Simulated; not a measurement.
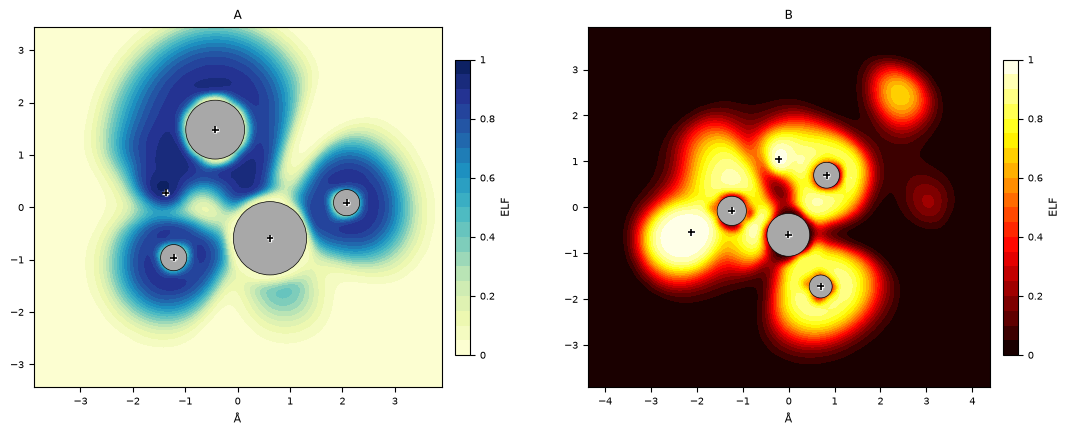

The electron localisation function of 2 systems, each on a plane through atoms (crosses mark nuclei in the plane; grey discs cover the cores).

The calculation used RKS PBE0-D4/def2-TZVPP.

System 1: F3H3SSi, the plane of atoms F4, Si1 and S7. A transition-state structure; geometry: PBE0-D4/def2-TZVP.

```xyz
8

Si   -0.4741    0.1138   -0.5577
F     1.2552   -0.6003   -0.7476
F    -1.0575   -1.1678   -1.2834
F    -1.8413    0.7735   -0.0132
H     0.0251    1.2641   -1.3196
H     1.2329   -0.7341    0.4933
S     0.1997   -0.4451    1.5934
H     0.6602    0.7960    1.8348
```

System 2: CH5BFNO, the plane of atoms O2, B1 and N4. A transition-state structure; geometry: PBE0-D4/def2-TZVP.

```yaml
atoms:
  - { symbol: B, position_ang: [-0.9501, 0.5941, -0.3351] }
  - { symbol: O, position_ang: [-0.2475, -0.6230, 0.3029] }
  - { symbol: C, position_ang: [1.0098, -0.4336, 0.9565] }
  - { symbol: N, position_ang: [-0.9017, 0.2330, -1.6225] }
  - { symbol: H, position_ang: [-0.2242, -0.8308, -0.7741] }
  - { symbol: F, position_ang: [-1.3285, 1.5391, 0.5157] }
  - { symbol: H, position_ang: [1.4014, -1.4101, 1.2365] }
  - { symbol: H, position_ang: [0.8384, 0.1656, 1.8496] }
  - { symbol: H, position_ang: [1.7096, 0.0789, 0.2918] }
  - { symbol: H, position_ang: [-1.3071, 0.6866, -2.4214] }
```

Q: Which map belongs to which system?

A: Panel A is system 1, F3H3SSi: the plane holds Si, F, H and S. Si–F (1.61 Å): the ELF peaks at about 0.85 in the valence shell of F, 0.6 Å from its nucleus, and is about 0.55 at the midpoint. Panel B is system 2, CH5BFNO: the plane holds B, O, N, H and F. B–F (1.33 Å): the ELF peaks at about 0.85 between the atoms; a shared but strongly polarised pair.

Of two timed runs behind this (PBE0-D4/def2-TZVPP; inputs of 8 to 10 atoms), the shorter took 1.9 s of wall time and the longer 2 s, on 4 threads of Arm Neoverse V1 or Arm Neoverse V2. Launch command: `dft run in.yaml --threads 4 --pin off --events-out ev --progress --plain --max-ram 9574MiB`. The hosts were shared, and the program was a development build.
